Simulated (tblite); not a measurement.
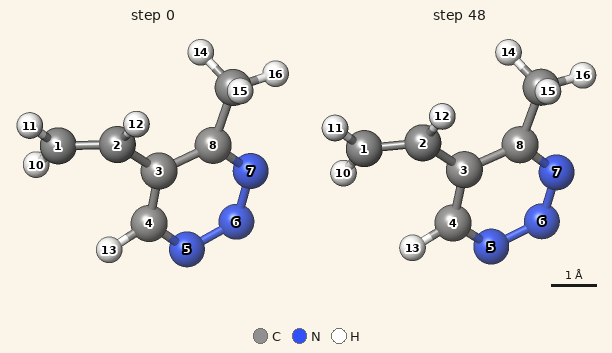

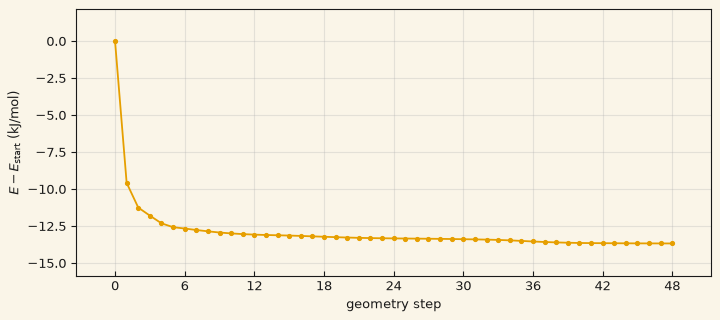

First and last geometry of a relaxation of C6H7N3, with the history of the run. A ball-and-stick model, seen at a tilt.

Method: GFN2-xTB geometry optimisation, gas phase (tblite). 

Q: Read the history and describe the run.

A: It converged. After 48 geometry steps the energy has fallen by 13.7 kJ/mol. The largest move after the best rigid fit is that of an H atom, 0.22 Å. By element the largest moves are H 0.22 Å, N 0.08 Å, C 0.07 Å. Near-neighbour distances that change, for instance: C–C 1.359 → 1.397 Å, N–N 1.311 → 1.289 Å, C–C 1.386 → 1.408 Å, C–C 1.476 → 1.455 Å. Among the angles between lasting bonds that change: C–C–N 124.7° → 122.1°, H–C–H 106.6° → 109.0°, C–N–N 117.9° → 120.2°.

Run time: the GFN2-xTB geometry optimisation behind this (16 atoms in its input) took 0.22 s (wall time) on one thread of Arm Neoverse V2, with a peak memory of 0.18 GiB. The host was shared with other jobs, which can slow a run.
